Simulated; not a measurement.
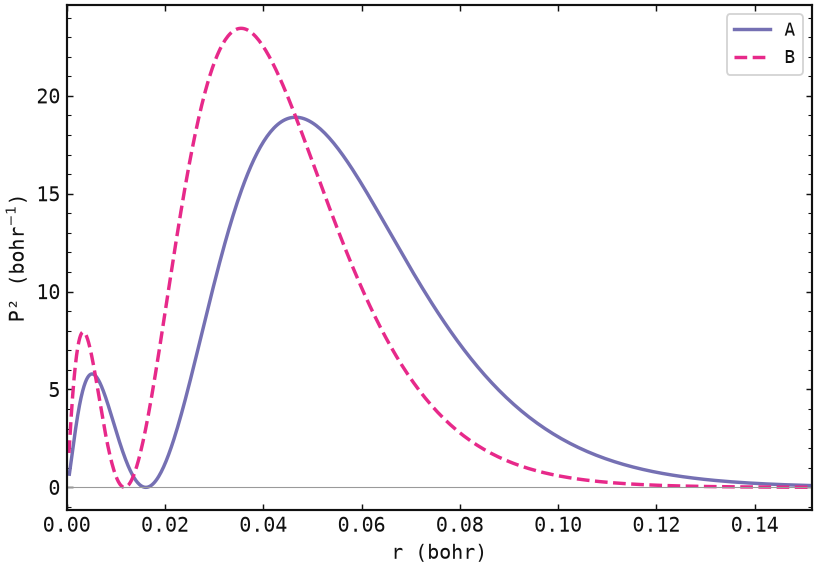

Two nuclei with the same 14 electrons, [Ne] 3s2 3p2 (3p1/2: 2), were computed: Ds⁹⁶⁺; Pu⁸⁰⁺. All numbers are computed, not measured: Dirac Kohn-Sham, BLYP, spin-unpolarised, spherical densities, finite nucleus (the in-house radial solver).

The plot shows P² of the 2s orbital in both runs (large components where relativistic).

Question: Assign A and B.

Answer: A is Pu⁸⁰⁺ (⟨r⟩ = 0.0541 bohr, eigenvalue −30.40 keV); B is Ds⁹⁶⁺ (⟨r⟩ = 0.0414 bohr, eigenvalue −46.82 keV). The larger nuclear charge pulls the orbital in.

Timing: two timed runs behind this needed 0.05 s of wall time each, on one thread (processor not recorded).
